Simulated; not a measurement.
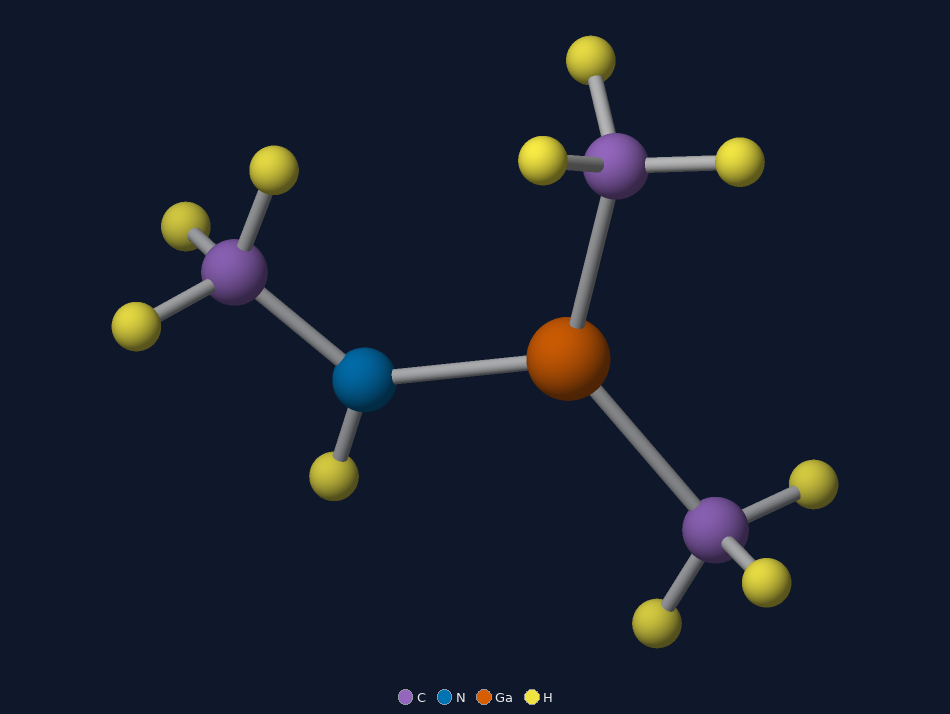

The geometry was computed by an optimisation with PBE0-D4/def2-TZVP.

Description:

The molecule is C3H10GaN. Its SMILES string is `C[NH][Ga]([CH3])[CH3]`. The point group is Cs. Coordination: 3 C tetrahedral; 1 N trigonal planar; 1 Ga trigonal planar.

The parts below concern this one geometry. Atoms keep their numbers from picture to picture.

### Shape

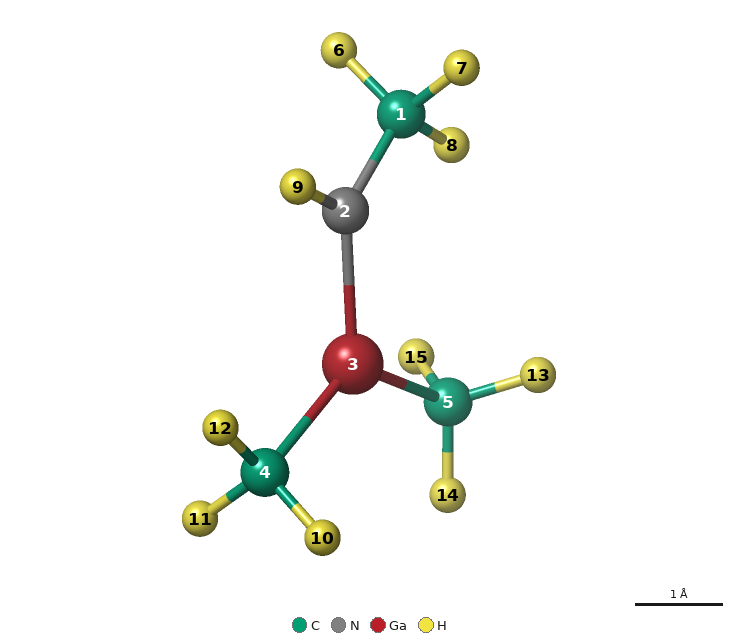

Numbered structure.

List the bonds and their lengths.

```tsv
bond	length (Å)
C1–N2	1.442
C1–H6	1.098
C1–H7	1.098
C1–H8	1.093
N2–Ga3	1.827
N2–H9	1.008
Ga3–C4	1.966
Ga3–C5	1.969
C4–H10	1.093
C4–H11	1.093
C4–H12	1.091
C5–H13	1.093
C5–H14	1.091
C5–H15	1.093
```

### Vibrations

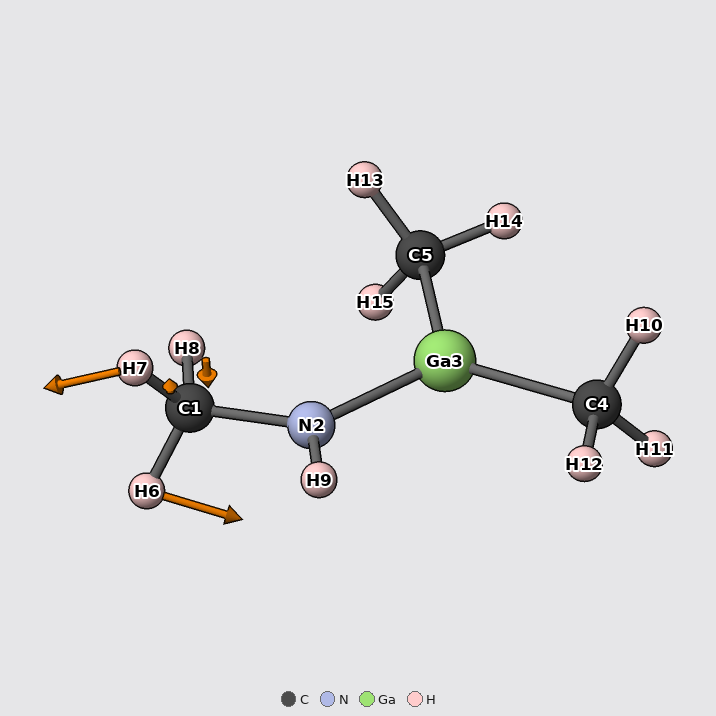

The arrows show one normal mode. Harmonic vibrations computed with RKS PBE0-D4/def2-TZVP at a stationary point of the same level.

**What kind of motion is it?**

Mostly H–C–N bending.

**At what wavenumber does it lie?**

1137 cm⁻¹; it is mode 18 of 39 counted from the lowest.

### Levels of theory compared

Program: an electronic-structure code.

Compare HOMO energy (eV), HOMO–LUMO gap (eV), dipole (D) at these levels: B3LYP-D4/def2-TZVPP; PBE-D4/def2-TZVPP; r2SCAN-D4/def2-TZVPP; ωB97M-V/def2-TZVPP.

| level | HOMO energy (eV) | HOMO–LUMO gap (eV) | dipole (D) |
| --- | --- | --- | --- |
| B3LYP-D4/def2-TZVPP | −6.15 | 6.01 | 0.28 |
| PBE-D4/def2-TZVPP | −5.09 | 4.44 | 0.35 |
| r2SCAN-D4/def2-TZVPP | −5.31 | 4.94 | 0.30 |
| ωB97M-V/def2-TZVPP | −8.69 | 10.45 | 0.23 |

### Charges

The questions are on Mulliken charges. Properties computed with RKS ωB97M-V/def2-TZVPP.

Give the Mulliken charges atom by atom.

```tsv
atom	value (e)
C1	−0.22
N2	−0.30
Ga3	0.43
C4	−0.48
C5	−0.51
H6	0.11
H7	0.11
H8	0.09
H9	0.08
H10	0.11
H11	0.11
H12	0.11
H13	0.12
H14	0.12
H15	0.12
```

Mulliken values depend strongly on the basis set and can even reverse the polarity of a bond.

Wall time of the runs with 15 atoms in the input: PBE-D4/def2-TZVPP single point, 3.3 s; r2SCAN-D4/def2-TZVPP single point, 4.8 s; wB97M-V/def2-TZVPP single point, 5.5 s; B3LYP-D4/def2-TZVPP single point, 7 s; PBE0-D4/def2-TZVP relaxation, 69 s; PBE0-D4/def2-TZVP vibrational analysis, 93 s. They ran on one NVIDIA H100 GPU, with 2 threads of AMD EPYC 7R13. Launch command: `dft run in.yaml --threads 2 --pin off --events-out ev --progress --plain --max-ram 32768MiB --backend cuda --devices 0, --max-vram 18GiB`. This isn't a like-for-like benchmark. The hosts and some GPUs were shared, and the program was a development build.
